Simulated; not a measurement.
# CsN: what a guessed cell relaxes into

The task: take a trial cell of CsN to zero force and stress.

Computed with an electronic-structure code (DFT PBE, scalar-relativistic, plane waves, PAW, unless a step's input says otherwise).

### 1 Starting point

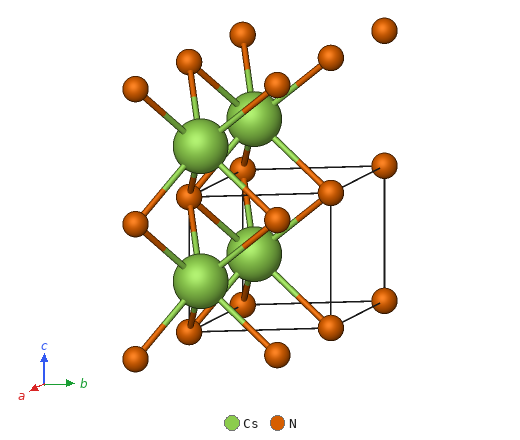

The starting structure, seen slightly off an axis (caesium green, nitrogen orange). 2×1×2 cells are drawn. Atoms on the faces are drawn again on the opposite ones.

Coordinates:

```cif
data_structure
_symmetry_space_group_name_H-M 'P-6m2'
_symmetry_Int_Tables_number 187
_cell_length_a 4.3890
_cell_length_b 4.3890
_cell_length_c 4.2280
_cell_angle_alpha 90.000
_cell_angle_beta 90.000
_cell_angle_gamma 120.000
_cell_volume 70.53
loop_
_atom_site_label
_atom_site_type_symbol
_atom_site_symmetry_multiplicity
_atom_site_Wyckoff_symbol
_atom_site_fract_x
_atom_site_fract_y
_atom_site_fract_z
_atom_site_occupancy
Cs1 Cs 1 f 0.66667 0.33333 0.50000 1
N1 N 1 a 0.00000 0.00000 0.00000 1
```

The cell is invented: close-packed anion layers stacked A|A, with sites between them filled layer by layer (P-6m2, No. 187). The dimensions are guesses.

### 2 Probe: one point on a coarse mesh

File input.yaml:

```yaml
crystal:
  lattice:
    - [4.389, 0.0, 0.0]
    - [-2.1945, 3.8009855, 0.0]
    - [0.0, 0.0, 4.22795128]
  atoms:
    - { symbol: Cs, position: [0.66666667, 0.33333333, 0.5] }
    - { symbol: "N", position: [0.0, 0.0, 0.0] }
basis:
  ecutwfc: 420
kpoints:
  mp_grid: { grid: [6, 6, 4] }
hamiltonian:
  xc: pbe
scf:
  occupations: { method: gaussian, width: 0.1 }
  lower_state_search: "off"
output:
  forces: true
  stress: true
  eigenvalues: true
```

Run with:

```sh
> dft run input.yaml --threads 1 --pin off --max-ram 2048MiB --backend cpu --events-out ev --progress --plain --runs-dir out
```

Output, cut to the lines that bear on the results:

```text
Warning: RAYON_NUM_THREADS=1 ignored (pool sized by the plan → 1); use --threads N
[...]
Pseudopotentials: kind: paw
Pseudopotential: Cs, paw, valence charge 9, recommended cutoff 420 eV (normal), Cs.paw
Pseudopotential: N, paw, valence charge 5, recommended cutoff 420 eV (normal), N.paw
Functional definition: PBE
[...]
Crystal: 2 atoms, lattice volume = 70.533 Å³
Basis set: ecut = 420 eV, 1389 PW (Γ), exchange–correlation on 60×60×60 points (8 copies of the dense FFT grid, shifted against one another)
Bands: 11, of which v1, the nominal top of the filled ones, is band 7 counted from 1 (6 counted from 0)
Symmetry: 12 space group operations
Space group: P-6m2 (ITA 187), of the structure as read, at distance tolerance 4.1e-5 Å
[...]
SCF converged after 8 iterations
Free energy (F): -6050.880139 eV
[...]
E sigma→0 (E₀):  -6050.849530 eV
Entropy (-TS):   -0.061219 eV (-30.610 meV/atom)
Fermi energy:    2.937769 eV
[...]
--- Forces (eV/Å), atoms counted from 1 ---
  atom   1  Cs     0.00000000     0.00000000     0.00000000
  atom   2  N     -0.00000000     0.00000000     0.00000000
[...]
--- Stress (GPa, compression-positive) ---
       -1.506018       0.000000      -0.000000
        0.000000      -1.506018      -0.000000
       -0.000000      -0.000000      -3.123354
  P = ⅓ Tr σ = -2.0451 GPa (-20.451 kbar)
--- Band table (eV; the first three rows and the last of 21) ---
  k-point 0: bands = ["-17.7687", "-8.3557", "-4.2802", "-4.2734", "-4.2734", "2.9698", "2.9698", "3.2342", "6.2831", "7.5359", "9.7713"]
[...]
```

Run time: 1.7 s. Hardware: 1 thread of Arm Neoverse V2, shared host; peak memory 0.3 GiB.

The probe gives pressure -2.0 GPa, largest force 0.00 eV/Å, gap on this mesh none (metal). The coarse relaxation is skipped.

### 3 Spin check on a coarse mesh

Changes to input.yaml since step 2:

```diff
@@ -7,3 +7,3 @@
     - { symbol: Cs, position: [0.66666667, 0.33333333, 0.5] }
-    - { symbol: "N", position: [0.0, 0.0, 0.0] }
+    - { symbol: "N", position: [0.0, 0.0, 0.0], spin: 1.0 }
 basis:
@@ -21 +21,4 @@
   eigenvalues: true
+  populations: true
+magnetization:
+  spin_polarized: true
```

Run with:

```sh
> dft run input.yaml --threads 1 --pin off --max-ram 2048MiB --backend cpu --events-out ev --progress --plain --runs-dir out
```

Output, cut to the lines that bear on the results:

```text
[...]
SCF converged after 14 iterations
Magnetization: 2.0000 μB (8.0000 up, 6.0000 down)
Absolute magnetization: 2.0432 μB (∫|ρ↑−ρ↓|, with the PAW one-centre terms)
Spin contamination: 0.0262 ħ² per cell (⟨S²⟩ above its minimum at these occupations)
Per-site moments (μB) at R_I (Å): [(0.03238127583259862, 1.3612500007016748), (1.89333979277463, 1.3612500007016748)]
Free energy (F): -6051.860772 eV
[...]
       -0.000000      -0.000000      -1.537624
  P = ⅓ Tr σ = -0.9608 GPa (-9.608 kbar)
--- Band table (eV; the first three rows and the last of 42) ---
  k-point 0 ↑: bands = ["-17.7314", "-9.3361", "-4.2861", "-4.2260", "-4.2260", "1.8940", "1.8940", "2.7308", "6.2148", "7.4790", "9.7308", "9.7308"]
[...]
--- Löwdin populations: 2 sites ---
  site symbol       q [e]    m [muB]
     0     Cs      8.1863    -0.0173
     1      N      5.6998     2.0388
  spilling = 0.008137 (of n_electrons = 14.000000)
```

Run time: 5.8 s. Hardware: 1 thread of Arm Neoverse V2, shared host; peak memory 0.32 GiB.

By site:

```tsv
atom	moment in the atom's sphere (μB)	Löwdin electrons
Cs1	0.03	8.19
N2	1.89	5.70
```

The same cell is solved with trial moments on N. The largest site moment that stays is 1.89 μB and the cell's total 2.00 μB. The workflow keeps spin only above 0.25 μB on a site, so spin is kept from here on.

### 4 Relaxation on the finer mesh

File input.yaml:

```yaml
crystal:
  lattice:
    - [4.389, 0.0, 0.0]
    - [-2.1945, 3.8009855, 0.0]
    - [0.0, 0.0, 4.22795128]
  atoms:
    - { symbol: Cs, position: [0.66666667, 0.33333333, 0.5] }
    - { symbol: "N", position: [0.0, 0.0, 0.0], spin: 2.08 }
basis:
  ecutwfc: 420
kpoints:
  mp_grid: { grid: [12, 12, 14] }
hamiltonian:
  xc: pbe
scf:
  occupations: { method: gaussian, width: 0.1 }
output:
  forces: true
  stress: true
  eigenvalues: true
  populations: true
magnetization:
  spin_polarized: true
relax:
  adjacent_minimum: "off"
  f_tol: 0.01
  max_steps: 80
  cell: { stress_tol: 0.05 }
```

Run with:

```sh
> dft run input.yaml --threads 1 --pin off --max-ram 2048MiB --backend cpu --events-out ev --progress --plain --runs-dir out
```

Output:

```text
Warning: RAYON_NUM_THREADS=1 ignored (pool sized by the plan → 1); use --threads N
Engine: dft, aarch64-unknown-linux-gnu
[... 4 set-up lines as earlier in the session ...]
  parameter kappa = 0.804
  parameter beta = 0.06672455060314922
  exchange = pbe_x(kappa = kappa, mu = beta*pi^2/3)
  correlation = pbe_c(beta = beta)
Crystal: 2 atoms, lattice volume = 70.533 Å³
Basis set: ecut = 420 eV, 1389 PW (Γ), exchange–correlation on 60×60×60 points (8 copies of the dense FFT grid, shifted against one another)
Bands: 13, of which v1, the nominal top of the filled ones, is band 7 counted from 1 (6 counted from 0)
[... 2 set-up lines as earlier in the session ...]
Magnetic group: BNS 187.209 (UNI 1439), of the structure as read, at distance tolerance 4.1e-5 Å
k-points: 152 of 2016 (time reversal used)
Non-local potential: Cs, projectors of the file, l = 0: 3, l = 1: 2, l = 2: 2, l = 3: 2
Non-local potential: N, projectors of the file, l = 0: 2, l = 1: 2, l = 2: 1
PAW form: soft (Blöchl's): semilocal exchange-correlation on the pseudo side does not see the compensation charge
PAW one-centre angular grid: Cs, 194 points (default); XC on 64 Gauss nodes
PAW one-centre angular grid: N, 110 points (default); XC on 64 Gauss nodes
Initial density: superposition of atomic densities (chi_scale 0.1, normalization cell, long waves kept (reshape's long-wave potential 0.00 eV rms))
Starting moments: Σ|m| = 2.08 μB on 1 of 2 sites
Initial wavefunctions: pseudopotential atomic-orbital guess
Functional: x = pbe(κ = 0.804, μ = 0.2195149727645171), c = pbe(β = 0.06672455060314922)
SCF iter   1: F=—  HF=-6052.208842 eV  |F-HF|=—  |Δ(HF+E_count)|=         —  Δρ=2.40e-2 (↑2.40e-2 ↓1.52e-2)  dr2=1.41e0  dr2_m=1.61e-2  M=2.000 μB ∫|m|=2.079 μB  β_m=0.30  ethr=3.10e-3  ⟨swp⟩=6.7  Hψ=27973  notcnv=0
preconditioner: auto → none  [metal: Δε(μ)=0.019 eV  Ē_g=11.456 eV  σ=0.100 eV  W_gap=0.11  n_scr=8 (ndim 8)  ℏωp=15.3 eV  f_vac=0.000  D(μ)=1.10/eV (n_scr^D=8)  sad-step TF]
SCF iter   2: F=—  HF=-6051.944179 eV  |F-HF|=—  |Δ(HF+E_count)|=   2.65e-1  Δρ=1.10e-2 (↑1.10e-2 ↓8.34e-3)  dr2=4.19e-1  dr2_m=3.37e-3  M=2.000 μB ∫|m|=2.071 μB  β_m=0.30  ethr=3.10e-3  ⟨swp⟩=2.4  Hψ=8697  notcnv=0  defer=334
SCF iter   3: F=—  HF=-6051.846670 eV  |F-HF|=—  |Δ(HF+E_count)|=   9.75e-2  Δρ=3.99e-3 (↑3.99e-3 ↓2.74e-3)  dr2=3.69e-2  dr2_m=2.28e-3  M=2.000 μB ∫|m|=2.056 μB  β_m=0.30  ethr=2.99e-3  ⟨swp⟩=2.3  Hψ=6167  notcnv=0  defer=346
SCF iter   4: F=—  HF=-6051.846726 eV  |F-HF|=—  |Δ(HF+E_count)|=   5.59e-5  Δρ=1.58e-3 (↑1.41e-3 ↓1.58e-3)  dr2=2.14e-3  dr2_m=8.47e-4  M=2.000 μB ∫|m|=2.053 μB  β_m=0.30  ethr=2.63e-4  ⟨swp⟩=2.1  Hψ=8167  notcnv=0  defer=362
SCF iter   5: F=—  HF=-6051.848404 eV  |F-HF|=—  |Δ(HF+E_count)|=   1.68e-3  Δρ=1.33e-3 (↑9.92e-4 ↓1.33e-3)  dr2=9.17e-4  dr2_m=6.48e-4  M=2.000 μB ∫|m|=2.052 μB  β_m=0.30  ethr=1.53e-5  ⟨swp⟩=1.9  Hψ=5112  notcnv=0  defer=360
SCF iter   6: F=—  HF=-6051.849915 eV  |F-HF|=—  |Δ(HF+E_count)|=   1.51e-3  Δρ=1.02e-3 (↑7.40e-4 ↓1.02e-3)  dr2=5.67e-5  dr2_m=4.91e-4  M=2.000 μB ∫|m|=2.050 μB  β_m=0.30  ethr=6.55e-6  ⟨swp⟩=2.0  Hψ=5970  notcnv=0  defer=360
SCF iter   7: F=—  HF=-6051.850372 eV  |F-HF|=—  |Δ(HF+E_count)|=   4.57e-4  Δρ=1.05e-3 (↑5.99e-4 ↓1.05e-3)  dr2=8.72e-5  dr2_m=4.34e-4  M=2.000 μB ∫|m|=2.050 μB  β_m=0.30  ethr=4.05e-7  ⟨swp⟩=2.0  Hψ=5620  notcnv=0  defer=359
SCF iter   8: F=—  HF=-6051.850723 eV  |F-HF|=—  |Δ(HF+E_count)|=   3.51e-4  Δρ=9.64e-4 (↑5.83e-4 ↓9.64e-4)  dr2=5.61e-5  dr2_m=3.82e-4  M=2.000 μB ∫|m|=2.050 μB  β_m=0.30  ethr=4.05e-7  ⟨swp⟩=2.0  Hψ=5436  notcnv=0  defer=359
Mixer restart at iter 8: flushing history
spin-set hold released at iteration 8 (site moments contracting): the magnetisation degrees of freedom join the quasi-Newton model from the next iteration; the mixer history was flushed
SCF iter   9: F=—  HF=-6051.851011 eV  |F-HF|=—  |Δ(HF+E_count)|=   2.88e-4  Δρ=1.06e-3 (↑4.50e-4 ↓1.06e-3)  dr2=1.33e-4  dr2_m=3.61e-4  M=2.000 μB ∫|m|=2.049 μB  β_m=0.61  ethr=4.01e-7  ⟨swp⟩=2.0  Hψ=5322  notcnv=0  defer=359
SCF iter  10: F=—  HF=-6051.851959 eV  |F-HF|=—  |Δ(HF+E_count)|=   9.48e-4  Δρ=1.15e-3 (↑2.12e-4 ↓1.15e-3)  dr2=2.92e-4  dr2_m=2.98e-4  M=2.000 μB ∫|m|=2.049 μB  β_m=0.25  ethr=4.01e-7  ⟨swp⟩=2.1  Hψ=5650  notcnv=0  defer=359
SCF iter  11: F=—  HF=-6051.852738 eV  |F-HF|=—  |Δ(HF+E_count)|=   7.80e-4  Δρ=1.01e-3 (↑2.36e-4 ↓1.01e-3)  dr2=2.08e-4  dr2_m=2.50e-4  M=2.000 μB ∫|m|=2.048 μB  β_m=0.15  ethr=4.01e-7  ⟨swp⟩=2.1  Hψ=5943  notcnv=0  defer=359
SCF iter  12: F=—  HF=-6051.854027 eV  |F-HF|=—  |Δ(HF+E_count)|=   1.29e-3  Δρ=5.36e-4 (↑3.77e-4 ↓5.36e-4)  dr2=2.73e-5  dr2_m=1.26e-4  M=2.000 μB ∫|m|=2.046 μB  β_m=0.20  ethr=4.01e-7  ⟨swp⟩=2.6  Hψ=6978  notcnv=0  defer=359
SCF iter  13: F=—  HF=-6051.855538 eV  |F-HF|=—  |Δ(HF+E_count)|=   1.51e-3  Δρ=3.76e-4 (↑2.94e-4 ↓3.76e-4)  dr2=8.90e-5  dr2_m=6.15e-5  M=2.000 μB ∫|m|=2.044 μB  β_m=0.37  ethr=1.95e-7  ⟨swp⟩=3.0  Hψ=8374  notcnv=0  defer=358
SCF iter  14: F=—  HF=-6051.855816 eV  |F-HF|=—  |Δ(HF+E_count)|=   2.78e-4  Δρ=3.68e-4 (↑2.25e-4 ↓3.68e-4)  dr2=5.27e-5  dr2_m=5.36e-5  M=2.000 μB ∫|m|=2.043 μB  β_m=0.53  ethr=1.95e-7  ⟨swp⟩=2.6  Hψ=7045  notcnv=0  defer=358
SCF iter  15: F=—  HF=-6051.856092 eV  |F-HF|=—  |Δ(HF+E_count)|=   2.77e-4  Δρ=2.16e-4 (↑1.82e-4 ↓2.16e-4)  dr2=1.65e-5  dr2_m=2.19e-5  M=2.000 μB ∫|m|=2.040 μB  β_m=0.84  ethr=1.95e-7  ⟨swp⟩=3.4  Hψ=7751  notcnv=0  defer=358
SCF iter  16: F=—  HF=-6051.856110 eV  |F-HF|=—  |Δ(HF+E_count)|=   1.76e-5  Δρ=1.38e-4 (↑3.53e-5 ↓1.38e-4)  dr2=1.57e-5  dr2_m=2.76e-6  M=2.000 μB ∫|m|=2.040 μB  β_m=0.80  ethr=1.18e-7  ⟨swp⟩=2.6  Hψ=7294  notcnv=0  defer=360
SCF iter  17: F=—  HF=-6051.856131 eV  |F-HF|=—  |Δ(HF+E_count)|=   2.08e-5  Δρ=3.15e-5 (↑1.02e-5 ↓3.15e-5)  dr2=3.65e-7  dr2_m=1.79e-7  M=2.000 μB ∫|m|=2.040 μB  β_m=0.79  ethr=1.12e-7  ⟨swp⟩=2.1  Hψ=5821  notcnv=0  defer=360
SCF iter  18: F=—  HF=-6051.856132 eV  |F-HF|=—  |Δ(HF+E_count)|=   1.07e-6  Δρ=1.25e-5 (↑3.37e-6 ↓1.25e-5)  dr2=1.21e-7  dr2_m=3.61e-8  M=2.000 μB ∫|m|=2.040 μB  β_m=0.74  ethr=2.61e-9  ⟨swp⟩=2.8  Hψ=7105  notcnv=0  defer=360
SCF iter  19: F=—  HF=-6051.856132 eV  |F-HF|=—  |Δ(HF+E_count)|=   5.61e-8  Δρ=7.75e-6 (↑1.74e-6 ↓7.75e-6)  dr2=4.35e-8  dr2_m=1.22e-8  M=2.000 μB ∫|m|=2.040 μB  β_m=0.87  ethr=7.14e-10  ⟨swp⟩=10.0  Hψ=20954  notcnv=0
iter 20 did not close the SCF: its close was put off until two iterations running show no level that it waits for move by more than its bar (scf_convergence_deferred on its scf_iter line)
SCF iter  20: F=-6051.856132 eV  HF=-6051.856132 eV  |F-HF|=5.49e-10  |Δ(HF+E_count)|=   4.33e-8  Δρ=1.96e-6 (↑5.75e-7 ↓1.96e-6)  dr2=2.37e-9  dr2_m=8.18e-10  M=2.000 μB ∫|m|=2.040 μB  β_m=0.88  ethr=3.11e-10  ⟨swp⟩=4.3  Hψ=12919  notcnv=0
SCF iter  21: F=-6051.856132 eV  HF=-6051.856132 eV  |F-HF|=9.09e-13  |Δ(HF+E_count)|=   3.38e-9  Δρ=2.17e-7 (↑3.85e-8 ↓2.17e-7)  dr2=3.85e-11  dr2_m=8.73e-12  M=2.000 μB ∫|m|=2.040 μB  ethr=1.69e-11  ⟨swp⟩=1.3  Hψ=11581  notcnv=0
SCF 1 converged in 21 iterations: F = -6051.856132 eV  dr2 = 3.85e-11
relax step   1: F+E_penalty+E_count = -6051.85613206 eV  Δ(F+E_penalty+E_count) = +0.000e0 eV  max|allowed force component| = 1.272e-17 eV/Å  Δτ_max = 0.0000 Å  P = -0.960 GPa  Ω = 70.533 Å³  (21 SCF iters, dr2 threshold 1.00e-7 eV, accepted)
[... from here on, the SCF cycles and remarks between the steps are left out ...]
relax step   2: F+E_penalty+E_count = -6051.87632528 eV  Δ(F+E_penalty+E_count) = -2.019e-2 eV  max|allowed force component| = 2.313e-18 eV/Å  Δτ_max = 0.0000 Å  P = -0.532 GPa  Ω = 67.310 Å³  energy of the carried Pulay correction = +2.706e-3 eV  (11 SCF iters, dr2 threshold 2.00e-7 eV, accepted)
relax step   3: F+E_penalty+E_count = -6051.88581622 eV  Δ(F+E_penalty+E_count) = -9.491e-3 eV  max|allowed force component| = 6.794e-18 eV/Å  Δτ_max = 0.0000 Å  P = +0.370 GPa  Ω = 62.959 Å³  energy of the carried Pulay correction = +6.683e-3 eV  (9 SCF iters, dr2 threshold 2.00e-7 eV, accepted)
relax step   4: F+E_penalty+E_count = -6051.88624158 eV  Δ(F+E_penalty+E_count) = -4.254e-4 eV  max|allowed force component| = 2.313e-18 eV/Å  Δτ_max = 0.0000 Å  P = -0.026 GPa  Ω = 64.636 Å³  energy of the carried Pulay correction = +5.141e-3 eV  (9 SCF iters, dr2 threshold 2.00e-7 eV, accepted)
relax step   5: F+E_penalty+E_count = -6051.88642153 eV  Δ(F+E_penalty+E_count) = -1.799e-4 eV  max|allowed force component| = 3.614e-18 eV/Å  Δτ_max = 0.0000 Å  P = +0.006 GPa  Ω = 64.506 Å³  energy of the carried Pulay correction = +5.271e-3 eV  (7 SCF iters, dr2 threshold 1.98e-8 eV, accepted)
relax step   6: F+E_penalty+E_count = -6051.88325988 eV  Δ(F+E_penalty+E_count) = +3.162e-3 eV  max|allowed force component| = 6.072e-18 eV/Å  Δτ_max = 0.0000 Å  P = -0.077 GPa  Ω = 64.506 Å³  stress off target by 1.31e-1 GPa  SCF on the basis re-selected at this cell (its energy is not comparable with the rows above)  (8 SCF iters)
relax step   7: F+E_penalty+E_count = -6051.88364664 eV  Δ(F+E_penalty+E_count) = -3.868e-4 eV  max|allowed force component| = 1.735e-18 eV/Å  Δτ_max = 0.0000 Å  P = -0.005 GPa  Ω = 64.195 Å³  energy of the carried Pulay correction = +2.783e-4 eV  (7 SCF iters, dr2 threshold 4.31e-8 eV, accepted)
relax step   8: F+E_penalty+E_count = -6051.88336917 eV  Δ(F+E_penalty+E_count) = +2.775e-4 eV  max|allowed force component| = 1.735e-18 eV/Å  Δτ_max = 0.0000 Å  P = -0.010 GPa  Ω = 64.195 Å³  stress off target by 1.70e-2 GPa  SCF on the basis re-selected at this cell (its energy is not comparable with the rows above)  (10 SCF iters)
basis re-selected at this cell: Δ(F+E_penalty+E_count) = +2.775e-4 eV, ΔP = -0.004 GPa vs the last step (what re-selecting the basis moved, of the pressure what is left beyond the Pulay correction that the steps carried, after the strain that the cell walked since its last selection, with what the two solves' SCF thresholds leave and, on support functions, any second-order correction that the steps lacked; it is no measure of the basis error at this ecutwfc). This SCF's stress stands 1.70e-2 GPa from its target on what of the cell is left free (relax.cell.stress_tol is 5.00e-2 GPa) and its largest allowed force component is 1.73e-18 eV/Å (relax.f_tol is 1.00e-2 eV/Å): within both
SCF converged after 10 iterations
Magnetization: 2.0000 μB (8.0000 up, 6.0000 down)
Absolute magnetization: 2.0391 μB (∫|ρ↑−ρ↓|, with the PAW one-centre terms)
Spin contamination: 0.0279 ħ² per cell (⟨S²⟩ above its minimum at these occupations)
Per-site moments (μB) at R_I (Å): [(0.048103254372512345, 1.3156581781002317), (1.8822183605349476, 1.3156581781002317)]
Free energy (F): -6051.883369 eV
Harris-Foulkes:  -6051.883369 eV  (|F-HF|=9.09e-13)
Internal energy: -6051.874255 eV  (E = F + TS)
E sigma→0 (E₀):  -6051.878812 eV
Entropy (-TS):   -0.009114 eV (-4.557 meV/atom)
Fermi energy:    4.577820 eV
--- Per-component energies (eV) ---
  E_band       = -58.760906
  E_kinetic    = 265.441909
  E_local      = -459.479917  (includes V_loc(G=0)·N_el)
  E_nonlocal   = 77.768180
  E_hartree    = 148.207873
  E_xc         = -232.345449
  E_vxc        = -199.931072  (∫ρ·V_xc dr)
  E_paw        = -5193.124422  (= ΣΔE_a)
  E_vpaw       = -38.975834  (= ΣTr[D̂ρ^β])
  E_aug_tail   = 0.000082  (compensation charges beyond the density's cutoff)
  E_ewald      = -658.342511
  E_smearing   = -0.009114  (= −TS)
  E_closure    = 0.000000  (closes the sum)
  Σ components = -6051.883369   (vs F -6051.883369, Δ=0.00e0)
--- Forces (eV/Å), atoms counted from 1 ---
  atom   1  Cs    -0.00000000    -0.00000000     0.00000000
  atom   2  N      0.00000000    -0.00000000     0.00000000
  max |Σ_I F_I| component: 6.07e-18 eV/Å
--- Stress (GPa, compression-positive) ---
       -0.006092       0.000000      -0.000000
        0.000000      -0.006092      -0.000000
       -0.000000      -0.000000      -0.016999
  P = ⅓ Tr σ = -0.0097 GPa (-0.097 kbar)
--- Band table (eV; the first three rows and the last of 304) ---
  k-point 0 ↑: bands = ["-16.9658", "-8.7997", "-3.4199", "-3.4199", "-3.3494", "2.5821", "2.5821", "3.0767", "7.1615", "8.1869", "10.6756", "10.6756", "13.3096"]
  k-point 1 ↑: bands = ["-16.9600", "-8.8098", "-3.4125", "-3.4125", "-3.3763", "2.5805", "2.5805", "3.0129", "7.2457", "8.3249", "10.6289", "10.6289", "13.1431"]
  k-point 2 ↑: bands = ["-16.9436", "-8.8388", "-3.4488", "-3.3915", "-3.3915", "2.5752", "2.5752", "2.8440", "7.4732", "8.7242", "10.5102", "10.5102", "12.7499"]
  k-point 151 ↓: bands = ["-16.7123", "-6.0714", "-4.1749", "-3.9128", "-3.8170", "3.9388", "4.7040", "5.4341", "9.9341", "10.6732", "10.7716", "12.5647", "12.8268"]
--- Relaxed structure (6 steps of the walk, 6 accepted, 2 SCFs on fresh bases) ---
  F+E_penalty+E_count = -6051.88336917 eV   max|allowed force component| = 1.735e-18 eV/Å   (the final SCF, on the basis selected at the relaxed cell)
  cell:  # Å, volume = 64.1945 Å³
    - [4.310051840574747, -8.765006613411209e-18, 1.909467425656585e-33]
    - [-2.1550259202873736, 3.732614385565608, 1.6438548988134562e-33]
    - [1.9707878242993932e-33, 3.416032228785616e-33, 3.990270404248489]
  atoms:
    - { symbol: Cs, position: [0.6666666666666666, 0.33333333333333326, 0.49999999999999994] }
    - { symbol: N, position: [-9.251858607474689e-18, -1.8503717008154225e-17, 2.3738919364399497e-66] }
--- Löwdin populations: 2 sites ---
  site symbol       q [e]    m [muB]
     0     Cs      8.1743    -0.0093
     1      N      5.7052     2.0323
  spilling = 0.008610 (of n_electrons = 14.000000)
```

Run time: 4.6 min. Hardware: 1 thread of Arm Neoverse V2, shared host; peak memory 0.7 GiB.

Step by step:

| step | energy from step 1 (eV/cell) | largest force component (eV/Å) | pressure (GPa) | volume (Å³) |
| --- | --- | --- | --- | --- |
| 1 | 0.0000 | 0.0000 | -0.96 | 70.53 |
| 2 | -0.0202 | 0.0000 | -0.53 | 67.31 |
| 3 | -0.0297 | 0.0000 | 0.37 | 62.96 |
| 4 | -0.0301 | 0.0000 | -0.03 | 64.64 |
| 5 | -0.0303 | 0.0000 | 0.01 | 64.51 |
| 6 | -0.0271 | 0.0000 | -0.08 | 64.51 |
| 7 | -0.0275 | 0.0000 | -0.01 | 64.19 |
| 8 | -0.0272 | 0.0000 | -0.01 | 64.19 |

Step 1 is the start. Steps 6, 8 each repeat the geometry before them on a plane-wave basis chosen anew, so the energy can jump there without any move.

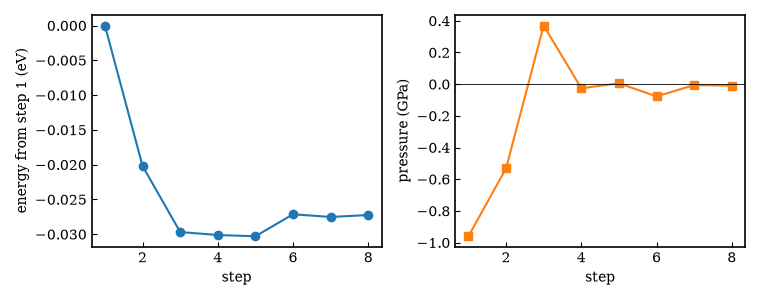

Energy and pressure along the relaxation.

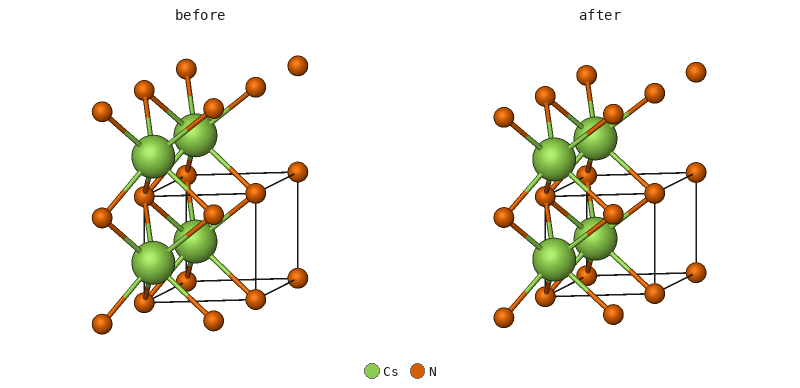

The structure before (left) and after (right) the relaxation, drawn at the same scale.

|  | before | after | change |
| --- | --- | --- | --- |
| a (Å) | 4.389 | 4.310 | -1.8 % |
| b (Å) | 4.389 | 4.310 | -1.8 % |
| c (Å) | 4.228 | 3.990 | -5.6 % |
| volume (Å³/atom) | 35.27 | 32.10 | -9.0 % |
| shortest distance (Å) | 3.300 | 3.189 | -3.3 % |
| space group (0.01 Å) | P-6m2 | P-6m2 | same |

The run keeps the 12 symmetry operations of the start, so it could not have lowered the symmetry.

Site by site:

```tsv
atom	moment in the atom's sphere (μB)	Löwdin electrons
Cs1	0.05	8.17
N2	1.88	5.71
```

[end of part 1 of 2]
